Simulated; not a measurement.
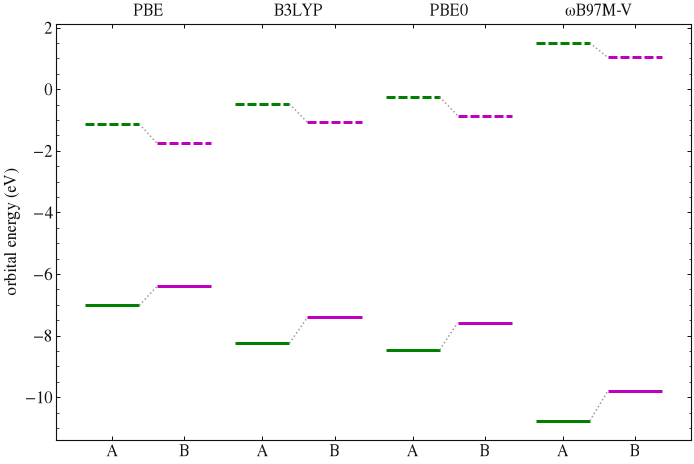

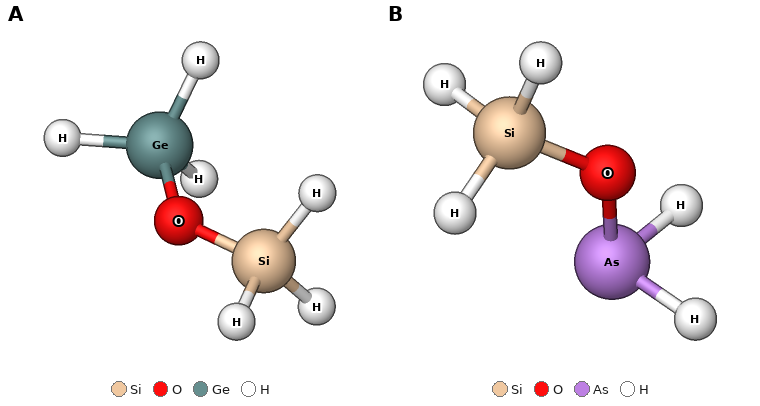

One change: A, GeSiH₆O (SMILES [SiH3][O][GeH3]), becomes B, SiAsH₅O (SMILES [SiH3]O[AsH2]). GeH₃ on O is replaced by AsH₂. HOMO (solid) and LUMO (dashed) computed in def2-TZVPP at PBE0-D4/def2-TZVP geometries, both minima by their frequencies, gas phase. Empty levels above zero depend strongly on the basis.

Q: What does the change do to HOMO and LUMO?

A: PBE: the HOMO rises by 0.63 eV, the LUMO falls by 0.63 eV, and the separation goes from 5.89 to 4.63 eV. B3LYP: the HOMO rises by 0.85 eV, the LUMO falls by 0.60 eV, and the separation goes from 7.77 to 6.33 eV. PBE0: the HOMO rises by 0.88 eV, the LUMO falls by 0.61 eV, and the separation goes from 8.21 to 6.73 eV. ωB97M-V: the HOMO rises by 0.96 eV, the LUMO falls by 0.47 eV, and the separation goes from 12.27 to 10.84 eV.

Q: Do the functionals agree on the effect?

A: They agree on the direction for both levels; the HOMO shift lies between 0.63 and 0.96 eV and the LUMO shift between −0.63 and −0.47 eV, while the separations themselves differ by up to 6.4 eV between functionals.
